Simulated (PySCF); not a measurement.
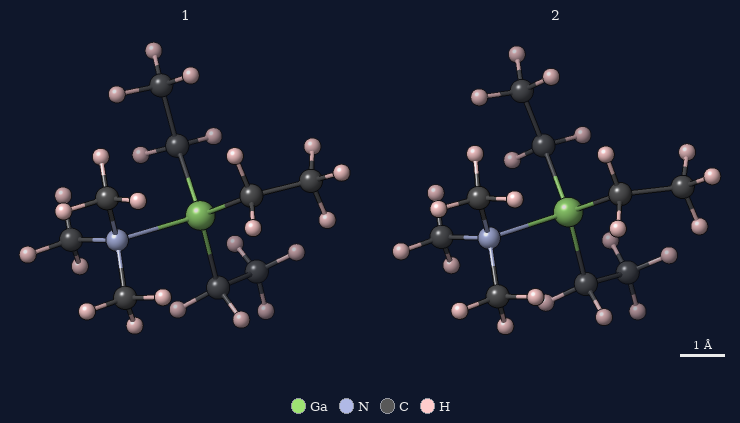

Two geometries of C9H24GaN, drawn at one scale. One is the start of a relaxation, the other its converged end. The picture is a ball-and-stick view, seen at a tilt.

The calculation used PySCF, PBE0-D3(BJ)/def2-SVP geometry optimisation, gas phase. 

> Which one is relaxed?

Structure 2 is the relaxed one. The start comes from GFN2-xTB. Its atoms were then displaced at random by about 0.03 Å. The energy falls by 40.8 kcal/mol in 11 geometry steps. A C atom moves most after the best rigid fit: 0.26 Å. Largest moves by element: C 0.26 Å, H 0.23 Å, Ga 0.11 Å, N 0.07 Å. Near-neighbour distances that change, for instance: C–H 0.972 → 1.097 Å, C–Ga 2.112 → 2.006 Å, C–H 0.994 → 1.097 Å, C–N 1.553 → 1.462 Å. Among the angles between lasting bonds that change: H–C–H 115.3° → 106.8°, H–C–H 116.8° → 108.3°, C–C–H 104.3° → 112.2°. The run took 7.3 min on 2 threads of Intel(R) Xeon(R) Platinum 8488C, on a shared host.
